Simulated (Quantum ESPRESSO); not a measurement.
# ZrO2, fluorite type, strained in the (001) plane: a series in biaxial strain in the plane, part 5 of 7

Wanted: a table for ZrO2, fluorite type, strained in the (001) plane against biaxial strain in the plane, and what can be fitted to it.

Quantum ESPRESSO 7.5; plane-wave DFT, PBE, GBRV ultrasoft pseudopotentials.

So far. Step 2 (Relaxing cell and ions of the reference):  The last row is no step: it is a fresh SCF in the final cell with a new plane-wave basis, +0 meV from the row before. Step 3 (Variable-cell relaxation, -4 %):  The last row is no step: it is a fresh SCF in the final cell with a new plane-wave basis, -2 meV from the row before.

### Step 6. Relaxing cell and ions, -3 %

Contents of m1.relax.in:

```
&control
  prefix = 'm1.relax'
  outdir = './out'
  pseudo_dir = './pseudo'
  nstep = 40
  forc_conv_thr = 0.001
  calculation = 'vc-relax'
/
&system
  ibrav = 0
  nat = 6
  ntyp = 2
  ecutwfc = 50
  ecutrho = 250
  occupations = 'fixed'
/
&electrons
  conv_thr = 1e-10
  mixing_beta = 0.6
  electron_maxstep = 120
/
&ions
/
&cell
  cell_dofree = 'z'
  press_conv_thr = 0.3
/
ATOMIC_SPECIES
  Zr  91.2240  zr_pbe_v1.uspp.F.UPF
  O   15.9990  o_pbe_v1.2.uspp.F.UPF
CELL_PARAMETERS angstrom
  3.50849350073000 0.00000000000000 0.00000000000000
  0.00000000000000 3.50849350073000 0.00000000000000
  0.00000000000000 0.00000000000000 5.11520831100000
ATOMIC_POSITIONS crystal
  Zr  0.000000000000 0.000000000000 0.000000000000
  O   0.500000000000 0.000000000000 0.250000000000
  O   0.000000000000 0.500000000000 0.250000000000
  Zr  0.500000000000 0.500000000000 0.500000000000
  O   0.500000000000 0.000000000000 0.750000000000
  O   0.000000000000 0.500000000000 0.750000000000
K_POINTS automatic
  6 6 6 0 0 0
```

Started as:

```console
> OMP_NUM_THREADS=1 mpirun -n 4 pw.x -nk 4 -in m1.relax.in > m1.relax.out
```

What it wrote:

```text
[banner, memory and clock lines left out]
Program PWSCF v.7.5 starts
[...]
Message from routine setup:
[...]
number of electrons       =        48.00
     number of Kohn-Sham states=           24
     kinetic-energy cutoff     =      50.0000  Ry
     charge density cutoff     =     250.0000  Ry
[...]
number of k points=    40
[...]
Dense  grid:    28429 G-vectors     FFT dimensions: (  36,  36,  50)
[...]
negative rho (up, down):  1.174E-01 0.000E+00
     Starting wfcs are   42 randomized atomic wfcs
[...]
negative rho (up, down):  1.210E-01 0.000E+00
[...]
estimated scf accuracy    <       2.27233585 Ry
[...]
negative rho (up, down):  1.230E-01 0.000E+00
[...]
estimated scf accuracy    <       1.80294803 Ry
[...]
negative rho (up, down):  1.243E-01 0.000E+00
[...]
estimated scf accuracy    <       0.02471687 Ry
[...]
negative rho (up, down):  1.246E-01 0.000E+00
[...]
estimated scf accuracy    <       0.07866491 Ry
[...]
negative rho (up, down):  1.259E-01 0.000E+00
[...]
estimated scf accuracy    <       0.02351100 Ry
[...]
negative rho (up, down):  1.253E-01 0.000E+00
[...]
estimated scf accuracy    <       0.00467509 Ry
[...]
negative rho (up, down):  1.253E-01 0.000E+00
[...]
estimated scf accuracy    <       0.00024324 Ry
[...]
negative rho (up, down):  1.252E-01 0.000E+00
[...]
estimated scf accuracy    <       0.00017620 Ry
[...]
negative rho (up, down):  1.253E-01 0.000E+00
[...]
estimated scf accuracy    <       0.00062500 Ry
[...]
negative rho (up, down):  1.253E-01 0.000E+00
[...]
estimated scf accuracy    <       0.00001278 Ry
[...]
negative rho (up, down):  1.253E-01 0.000E+00
[...]
estimated scf accuracy    <       0.00000273 Ry
[...]
negative rho (up, down):  1.253E-01 0.000E+00
[...]
estimated scf accuracy    <       0.00000748 Ry
[...]
negative rho (up, down):  1.253E-01 0.000E+00
[...]
estimated scf accuracy    <       0.00000067 Ry
[...]
negative rho (up, down):  1.253E-01 0.000E+00
[...]
estimated scf accuracy    <       0.00000004 Ry
[...]
negative rho (up, down):  1.253E-01 0.000E+00
[...]
estimated scf accuracy    <       0.00000002 Ry
[...]
negative rho (up, down):  1.253E-01 0.000E+00
[...]
estimated scf accuracy    <          2.8E-10 Ry
[...]
negative rho (up, down):  1.253E-01 0.000E+00
[...]
highest occupied level (ev):    13.1454
!    total energy              =    -328.38692706 Ry
     estimated scf accuracy    <          5.8E-11 Ry
[...]
one-electron contribution =     -41.41671835 Ry
     hartree contribution      =      52.91914254 Ry
     xc contribution           =     -65.42889763 Ry
     ewald contribution        =    -274.46045363 Ry
     convergence has been achieved in  17 iterations
     negative rho (up, down):  1.253E-01 0.000E+00
[...]
Total force =     0.000000     Total SCF correction =     0.000000
[...]
negative rho (up, down):  1.253E-01 0.000E+00
[...]
negative rho (up, down):  1.257E-01 0.000E+00
[...]
negative rho (up, down):  1.256E-01 0.000E+00
[...]
estimated scf accuracy    <       0.00006409 Ry
[...]
negative rho (up, down):  1.256E-01 0.000E+00
[...]
estimated scf accuracy    <       0.00000442 Ry
[...]
negative rho (up, down):  1.256E-01 0.000E+00
[...]
estimated scf accuracy    <       0.00000080 Ry
[...]
negative rho (up, down):  1.256E-01 0.000E+00
[...]
estimated scf accuracy    <       0.00000015 Ry
[...]
negative rho (up, down):  1.256E-01 0.000E+00
[...]
estimated scf accuracy    <       0.00000002 Ry
[...]
negative rho (up, down):  1.256E-01 0.000E+00
[...]
estimated scf accuracy    <          9.6E-09 Ry
[...]
negative rho (up, down):  1.256E-01 0.000E+00
[...]
highest occupied level (ev):    12.9980
!    total energy              =    -328.38812330 Ry
     estimated scf accuracy    <          4.7E-11 Ry
[...]
one-electron contribution =     -42.89569914 Ry
     hartree contribution      =      53.27763264 Ry
     xc contribution           =     -65.36886295 Ry
     ewald contribution        =    -273.40119385 Ry
     convergence has been achieved in   7 iterations
     negative rho (up, down):  1.256E-01 0.000E+00
[...]
Total force =     0.000000     Total SCF correction =     0.000000
[...]
negative rho (up, down):  1.256E-01 0.000E+00
[...]
negative rho (up, down):  1.256E-01 0.000E+00
[...]
negative rho (up, down):  1.256E-01 0.000E+00
[...]
estimated scf accuracy    <          1.8E-09 Ry
[...]
negative rho (up, down):  1.256E-01 0.000E+00
[...]
estimated scf accuracy    <          6.8E-10 Ry
[...]
negative rho (up, down):  1.256E-01 0.000E+00
[...]
estimated scf accuracy    <          1.6E-11 Ry
[...]
negative rho (up, down):  1.256E-01 0.000E+00
[...]
estimated scf accuracy    <          1.5E-11 Ry
[...]
negative rho (up, down):  1.256E-01 0.000E+00
[...]
estimated scf accuracy    <          1.4E-12 Ry
[...]
negative rho (up, down):  1.256E-01 0.000E+00
[...]
highest occupied level (ev):    12.9975
!    total energy              =    -328.38812332 Ry
     estimated scf accuracy    <          8.4E-14 Ry
[...]
one-electron contribution =     -42.90112813 Ry
     hartree contribution      =      53.27896472 Ry
     xc contribution           =     -65.36864850 Ry
     ewald contribution        =    -273.39731140 Ry
     convergence has been achieved in   6 iterations
     negative rho (up, down):  1.256E-01 0.000E+00
[...]
Total force =     0.000000     Total SCF correction =     0.000000
[...]
negative rho (up, down):  1.256E-01 0.000E+00
[...]
number of electrons       =        48.00
     number of Kohn-Sham states=           24
     kinetic-energy cutoff     =      50.0000  Ry
     charge density cutoff     =     250.0000  Ry
[...]
number of k points=    40
[...]
Dense  grid:    28741 G-vectors     FFT dimensions: (  36,  36,  50)
[...]
negative rho (up, down):  1.178E-01 0.000E+00
     Starting wfcs are   42 randomized atomic wfcs
[...]
negative rho (up, down):  1.213E-01 0.000E+00
[...]
estimated scf accuracy    <       2.23862019 Ry
[...]
negative rho (up, down):  1.233E-01 0.000E+00
[...]
estimated scf accuracy    <       1.80886261 Ry
[...]
negative rho (up, down):  1.247E-01 0.000E+00
[...]
estimated scf accuracy    <       0.02246386 Ry
[...]
negative rho (up, down):  1.250E-01 0.000E+00
[...]
estimated scf accuracy    <       0.07751712 Ry
[...]
negative rho (up, down):  1.265E-01 0.000E+00
[...]
estimated scf accuracy    <       0.01990884 Ry
[...]
negative rho (up, down):  1.256E-01 0.000E+00
[...]
estimated scf accuracy    <       0.01256443 Ry
[...]
negative rho (up, down):  1.256E-01 0.000E+00
[...]
estimated scf accuracy    <       0.00013241 Ry
[...]
negative rho (up, down):  1.258E-01 0.000E+00
[...]
estimated scf accuracy    <       0.00079009 Ry
[...]
negative rho (up, down):  1.258E-01 0.000E+00
[...]
estimated scf accuracy    <       0.00084969 Ry
[...]
negative rho (up, down):  1.258E-01 0.000E+00
[...]
estimated scf accuracy    <       0.00088184 Ry
[...]
negative rho (up, down):  1.257E-01 0.000E+00
[...]
estimated scf accuracy    <       0.00064058 Ry
[...]
negative rho (up, down):  1.257E-01 0.000E+00
[...]
estimated scf accuracy    <       0.00051815 Ry
[...]
negative rho (up, down):  1.256E-01 0.000E+00
[...]
estimated scf accuracy    <       0.00033079 Ry
[...]
negative rho (up, down):  1.256E-01 0.000E+00
[...]
estimated scf accuracy    <       0.00001735 Ry
[...]
negative rho (up, down):  1.256E-01 0.000E+00
[...]
estimated scf accuracy    <       0.00000029 Ry
[...]
negative rho (up, down):  1.256E-01 0.000E+00
[...]
estimated scf accuracy    <       0.00000908 Ry
[...]
negative rho (up, down):  1.256E-01 0.000E+00
[...]
estimated scf accuracy    <       0.00000012 Ry
[...]
negative rho (up, down):  1.256E-01 0.000E+00
[...]
estimated scf accuracy    <       0.00000019 Ry
[...]
negative rho (up, down):  1.256E-01 0.000E+00
[...]
estimated scf accuracy    <       0.00000005 Ry
[...]
negative rho (up, down):  1.256E-01 0.000E+00
[...]
estimated scf accuracy    <       0.00000002 Ry
[...]
negative rho (up, down):  1.256E-01 0.000E+00
[...]
estimated scf accuracy    <       0.00000007 Ry
[...]
negative rho (up, down):  1.256E-01 0.000E+00
[...]
estimated scf accuracy    <          6.8E-10 Ry
[...]
negative rho (up, down):  1.256E-01 0.000E+00
[...]
estimated scf accuracy    <          8.6E-09 Ry
[...]
negative rho (up, down):  1.256E-01 0.000E+00
[...]
estimated scf accuracy    <          3.2E-11 Ry
[...]
negative rho (up, down):  1.256E-01 0.000E+00
[...]
highest occupied level (ev):    12.9975
!    total energy              =    -328.38822158 Ry
     estimated scf accuracy    <          1.9E-13 Ry
[...]
one-electron contribution =     -42.90126796 Ry
     hartree contribution      =      53.27903356 Ry
     xc contribution           =     -65.36867577 Ry
     ewald contribution        =    -273.39731140 Ry
     convergence has been achieved in  25 iterations
     negative rho (up, down):  1.256E-01 0.000E+00
[...]
Total force =     0.000000     Total SCF correction =     0.000000
[...]
negative rho (up, down):  1.256E-01 0.000E+00
[...]
```

The job ended after 35 s (4 MPI ranks of AMD EPYC 9R14 (Zen 4), shared host; peak memory 0.41 GiB).

The steps of the relaxation:

| step | energy less that of the first step (eV) | largest force (eV/Å) | volume (Å³) |
| --- | --- | --- | --- |
| 1 | 0.0000 | 0.0000 | 62.97 |
| 2 | -0.0163 | 0.0000 | 63.71 |
| 3 | -0.0163 | 0.0000 | 63.72 |
| 4 | -0.0176 | 0.0000 | 63.72 |

| conventional cell, symmetrised | before | after | change |
| --- | --- | --- | --- |
| a (Å) | 3.508 | 3.508 | +0.0 % |
| b (Å) | 3.508 | 3.508 | +0.0 % |
| c (Å) | 5.115 | 5.176 | +1.2 % |
| volume (Å³/atom) | 10.49 | 10.62 | +1.2 % |

Final coordinates:

```cif
data_structure
_symmetry_space_group_name_H-M 'P 1'
_symmetry_Int_Tables_number 1
_cell_length_a 3.5085
_cell_length_b 3.5085
_cell_length_c 5.1763
_cell_angle_alpha 90.000
_cell_angle_beta 90.000
_cell_angle_gamma 90.000
_cell_volume 63.72
loop_
_atom_site_label
_atom_site_type_symbol
_atom_site_fract_x
_atom_site_fract_y
_atom_site_fract_z
_atom_site_occupancy
Zr1 Zr 0.00000 0.00000 0.00000 1
O2 O 0.50000 0.00000 0.25000 1
O3 O 0.00000 0.50000 0.25000 1
Zr4 Zr 0.50000 0.50000 0.50000 1
O5 O 0.50000 0.00000 0.75000 1
O6 O 0.00000 0.50000 0.75000 1
```

 The last row is no step: it is a fresh SCF in the final cell with a new plane-wave basis, -1 meV from the row before.

Numbers from this step:

| Property | Result |
| --- | --- |
| free energy | -4467.9494 eV |
| valence top, on the run's zero | 13.00 eV |

### Step 7. SCF with pw.x, -3 %

Contents of m1.scf.in:

```
&control
  prefix = 'm1.scf'
  outdir = './out'
  pseudo_dir = './pseudo'
  calculation = 'scf'
  tprnfor = .true.
/
&system
  ibrav = 0
  nat = 6
  ntyp = 2
  ecutwfc = 40
  ecutrho = 200
  occupations = 'fixed'
  nbnd = 28
/
&electrons
  conv_thr = 1e-09
  mixing_beta = 0.6
  electron_maxstep = 120
/
ATOMIC_SPECIES
  Zr  91.2240  zr_pbe_v1.uspp.F.UPF
  O   15.9990  o_pbe_v1.2.uspp.F.UPF
CELL_PARAMETERS angstrom
  3.50849350100000 0.00000000000000 0.00000000000000
  0.00000000000000 3.50849350100000 0.00000000000000
  0.00000000000000 0.00000000000000 5.17626177900000
ATOMIC_POSITIONS crystal
  Zr  0.000000000000 0.000000000000 0.000000000000
  O   0.500000000000 0.000000000000 0.249999998900
  O   0.000000000000 0.500000000000 0.249999998900
  Zr  0.500000000000 0.500000000000 0.500000000000
  O   0.500000000000 0.000000000000 0.750000001100
  O   0.000000000000 0.500000000000 0.750000001100
K_POINTS automatic
  6 6 6 0 0 0
```

Started as:

```console
> OMP_NUM_THREADS=1 mpirun -n 4 pw.x -nk 4 -in m1.scf.in > m1.scf.out
```

What it wrote:

```text
[banner, memory and clock lines left out]
Program PWSCF v.7.5 starts
[...]
Message from routine setup:
[...]
number of electrons       =        48.00
     number of Kohn-Sham states=           28
     kinetic-energy cutoff     =      40.0000  Ry
     charge density cutoff     =     200.0000  Ry
[...]
number of k points=    40
[...]
Dense  grid:    20517 G-vectors     FFT dimensions: (  30,  30,  45)
[...]
negative rho (up, down):  1.259E-01 0.000E+00
     Starting wfcs are   42 randomized atomic wfcs
[...]
negative rho (up, down):  1.309E-01 0.000E+00
[...]
estimated scf accuracy    <       2.28365990 Ry
[...]
negative rho (up, down):  1.322E-01 0.000E+00
[...]
estimated scf accuracy    <       2.38737400 Ry
[...]
negative rho (up, down):  1.340E-01 0.000E+00
[...]
estimated scf accuracy    <       0.01482803 Ry
[...]
negative rho (up, down):  1.349E-01 0.000E+00
[...]
estimated scf accuracy    <       0.02311482 Ry
[...]
negative rho (up, down):  1.361E-01 0.000E+00
[...]
estimated scf accuracy    <       0.00031678 Ry
[...]
negative rho (up, down):  1.358E-01 0.000E+00
[...]
estimated scf accuracy    <       0.00257680 Ry
[...]
negative rho (up, down):  1.357E-01 0.000E+00
[...]
estimated scf accuracy    <       0.00026209 Ry
[...]
negative rho (up, down):  1.357E-01 0.000E+00
[...]
estimated scf accuracy    <       0.00001080 Ry
[...]
negative rho (up, down):  1.357E-01 0.000E+00
[...]
estimated scf accuracy    <       0.00000025 Ry
[...]
negative rho (up, down):  1.357E-01 0.000E+00
[...]
estimated scf accuracy    <       0.00000026 Ry
[...]
negative rho (up, down):  1.357E-01 0.000E+00
[...]
estimated scf accuracy    <       0.00000016 Ry
[...]
negative rho (up, down):  1.357E-01 0.000E+00
[...]
highest occupied, lowest unoccupied level (ev):    12.9985   16.0256
!    total energy              =    -328.38679250 Ry
     estimated scf accuracy    <          2.0E-10 Ry
[...]
one-electron contribution =     -42.90005561 Ry
     hartree contribution      =      53.27884616 Ry
     xc contribution           =     -65.36827165 Ry
     ewald contribution        =    -273.39731139 Ry
     convergence has been achieved in  12 iterations
     negative rho (up, down):  1.357E-01 0.000E+00
[...]
Total force =     0.000006     Total SCF correction =     0.000031
[...]
```

The job ended after 7.6 s (4 MPI ranks; peak memory 0.34 GiB; 29 s of CPU time).

Read from the output:

- free energy: -4467.9299 eV
- conduction bottom, on the run's zero: 16.03 eV
- gap by band count: 3.027 eV

### Step 8. Complex band structure, -3 %

Contents of m1.cbs.in:

```
&inputcond
  outdir = './out'
  prefixl = 'm1.scf'
  band_file = 'm1.cbs'
  ikind = 0
  ewind = 4.0
  epsproj = 1e-05
  nz1 = 7
  energy0 = 5.55
  denergy = -0.15
/
3
  0.00000000 0.00000000 1.00000000
  0.50000000 0.00000000 1.00000000
  0.50000000 0.50000000 1.00000000
45
```

Started as:

```console
> OMP_NUM_THREADS=1 mpirun -n 4 pwcond.x -in m1.cbs.in > m1.cbs.out
```

What it wrote:

```text
[banner, memory and clock lines left out]
Program PWCOND v.7.5 starts
[citation notice left out]

[...]
./out/m1.scf.save/

[...]
negative rho (up, down):  1.357E-01 0.000E+00
     Reading collected, re-writing distributed wavefunctions

===== INPUT FILE containing the left lead =====

     GEOMETRY:

     lattice parameter (alat)  =       6.6301  a.u.
     the volume                =     429.9859 (a.u.)^3
     the cross section         =      43.9581 (a.u.)^2
     l of the unit cell        =       1.4754 (alat)
[...]
Right moving states:
   k1(2pi/a)   k2(2pi/a)   E-Ef (eV)
 Left moving states:
   k1(2pi/a)   k2(2pi/a)   E-Ef (eV)
[... further energies and points left out ...]
---  E-Ef =   -0.9000000  k =    0.5000000   0.5000000
---  ie =         44  ik =          3
 Nchannels of the left tip =            0
 Right moving states:
   k1(2pi/a)   k2(2pi/a)   E-Ef (eV)
 Left moving states:
   k1(2pi/a)   k2(2pi/a)   E-Ef (eV)

---  E-Ef =   -1.0500000  k =    0.5000000   0.5000000
---  ie =         45  ik =          3
 Nchannels of the left tip =            0
 Right moving states:
   k1(2pi/a)   k2(2pi/a)   E-Ef (eV)
 Left moving states:
   k1(2pi/a)   k2(2pi/a)   E-Ef (eV)

[...]
```

Wall time 82 s (4 MPI ranks); peak memory 0.32 GiB; 5.5 min of CPU time.

K across = (0, 0) in the cell's reciprocal vectors; values within 0.0025 1/Å of each other count once, columns are sorted by size at each energy, a dash where no further value was kept. Table of Im kz of the slowest decaying states by energy, zero at the highest filled level of the SCF mesh:

| energy (eV) | decay 1 (Å⁻¹) | decay 2 (Å⁻¹) | decay 3 (Å⁻¹) |
| --- | --- | --- | --- |
| -1.05 | 0.037 | 0.651 | 0.974 |
| -0.60 | 0.162 | 0.355 | 0.942 |
| -0.30 | 0.108 | 0.199 | 0.359 |
| 0.00 | 0.175 | 0.225 | 0.474 |
| 0.15 | 0.198 | 0.235 | 0.511 |
| 0.45 | 0.234 | 0.251 | 0.564 |
| 0.90 | 0.265 | 0.272 | 0.618 |
| 1.35 | 0.267 | 0.298 | 0.654 |
| 1.65 | 0.262 | 0.31 | 0.671 |
| 2.10 | 0.242 | 0.321 | 0.668 |
| 2.40 | 0.215 | 0.325 | 0.619 |
| 2.85 | 0.13 | 0.324 | 0.526 |
| 3.15 | 0.32 | 0.423 | 0.441 |
| 3.60 | 0.193 | 0.308 | 0.655 |
| 4.05 | 0.127 | 0.287 | 0.586 |
| 4.35 | 0.266 | 0.296 | 0.541 |
| 4.80 | 0.134 | 0.223 | 0.402 |
| 5.10 | 0.18 | 0.344 | 0.432 |
| 5.55 | 0.033 | 0.367 | 0.483 |

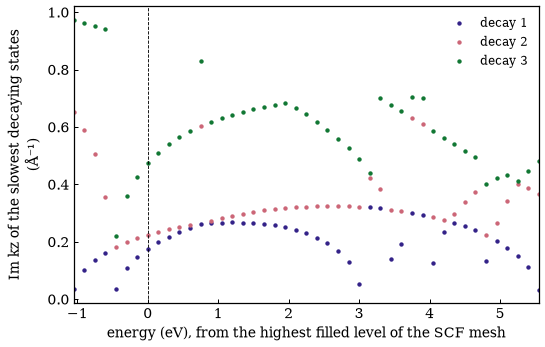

Im kz of the slowest decaying states against energy.

[end of part 5 of 7]

[Logs are printed without paths, hosts, clocks, repeated set-up lines and the standing remarks that a program may print on its own settings, such as how far it seeks lower states.]

[Hosts, paths, dates, database ids (printed as entryN), source tags and the programs' standing remarks are cut or masked in the printed files.]

[Maps of the electrostatic potential energy from the unnamed code leave out the sawtooth potential of an applied field or a dipole correction, so their vacuum need not be flat; planar profiles and work functions include it.]
